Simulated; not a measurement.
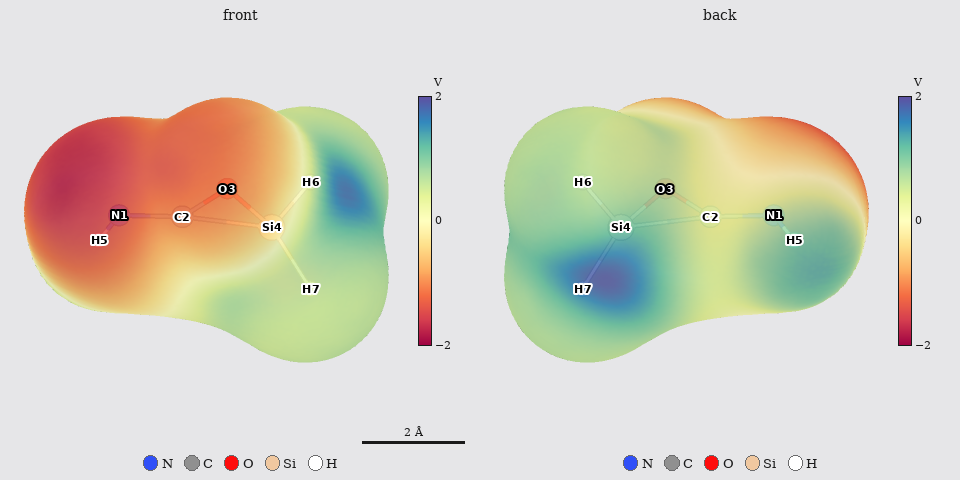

Figure 1: CH3NOSi (SMILES N=C1O[SiH2]1). The electrostatic potential painted on the density surface at 0.001 e/bohr³, seen from the front and from behind; red is negative and blue positive.

Geometry: PBE0-D4/def2-TZVP.

Level of theory: RKS PBE0-D4/def2-TZVPP.

```yaml
atoms:
  - { symbol: N, position_ang: [-1.0710, -1.5802, -0.4163] }
  - { symbol: C, position_ang: [-0.3124, -0.6508, -0.0792] }
  - { symbol: O, position_ang: [0.7592, -0.7126, 0.7842] }
  - { symbol: Si, position_ang: [0.6006, 0.8803, 0.2096] }
  - { symbol: H, position_ang: [-1.7785, -1.2522, -1.0665] }
  - { symbol: H, position_ang: [0.1860, 1.8902, 1.2059] }
  - { symbol: H, position_ang: [1.6773, 1.3573, -0.6834] }
```

Describe the electrostatic potential map.

The most negative region (about −1.8 V) lies over N1, the most positive (about +1.8 V) over Si4. N1 is a likely acceptor of a hydrogen bond.

Cost: the PBE0-D4/def2-TZVPP single point behind this (7 atoms in its input) took 2.3 s of wall time on 2 threads of Arm Neoverse V2. Command: `dft run in.yaml --threads 2 --pin off --events-out ev --progress --plain --max-ram 4352MiB`. The host was shared with other jobs. The program was a development build.
